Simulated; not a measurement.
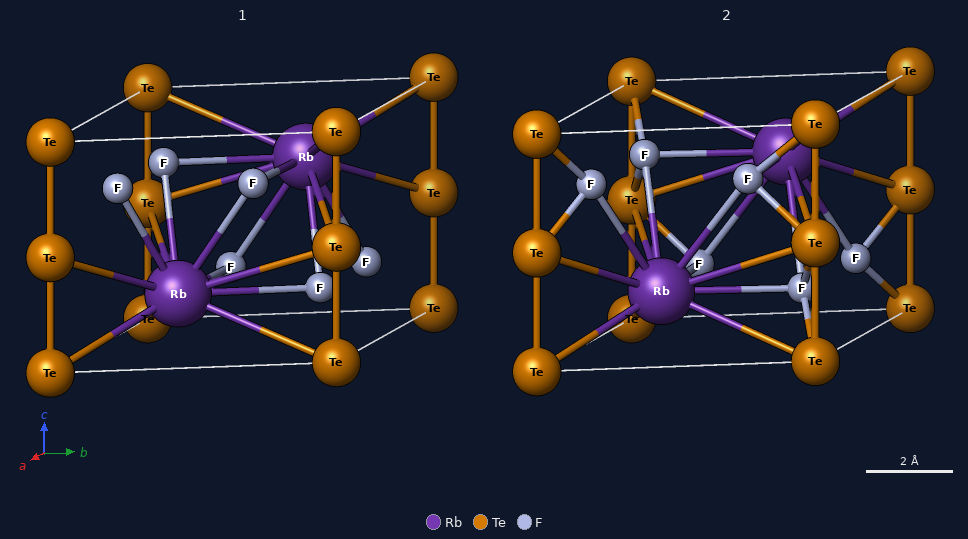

Two geometries of a crystal of RbTeF$_{3}$ (built on the hexagonal perovskite (2H) type) (coarse preliminary run), drawn at one scale. One is the start of a relaxation, the other its converged end. The picture is a ball-and-stick view of the cell of the calculation, seen slightly off an axis.

These are results of DFT PBE, scalar-relativistic, plane waves, PAW, not measurements. Settings: plane-wave cutoff 420 eV; k-point mesh 3 × 3 × 4; occupations gaussian; smearing width 0.1 eV; no spin polarisation; cell and atoms relaxed; force threshold 0.04 eV/Å; at most 70 steps.

> Which one is relaxed?

Structure 1 is the relaxed one. Case: hexagonal perovskite (2H) type (P6_3/mmc, No. 194). The largest moves relative to the cell, 0.35 Å, are those of F atoms. Te and Rb stay in place. Cell: a = b 6.623 → 6.801 Å (+2.7 %), c 5.659 → 5.506 Å (−2.7 %). Volume +2.6 %. Near-neighbour distances that change, for instance: F–Te 2.192 → 2.483 Å, F–Rb 3.553 → 3.323 Å, Rb–Te 4.077 → 4.161 Å, F–Rb 3.320 → 3.402 Å. Bond angles that change, for instance: Rb–F–Rb 171.8° → 176.5°. The space group stays P6_3/mmc (No. 194). After 5 accepted moves (6 points after the start) the energy has fallen by 407 meV per atom. Largest force component: 3.8 eV/Å at the start, 0.0019 eV/Å at the end. The pressure goes from 16.85 to 0.24 GPa. The SCF was repeated once at an unchanged geometry on a basis and grid sized afresh for the cell, which shifted the energy by 2.4 meV per atom at most. The run took 44 s on 1 thread of Arm Neoverse V2, with other jobs on the host, peak memory 0.49 GiB.
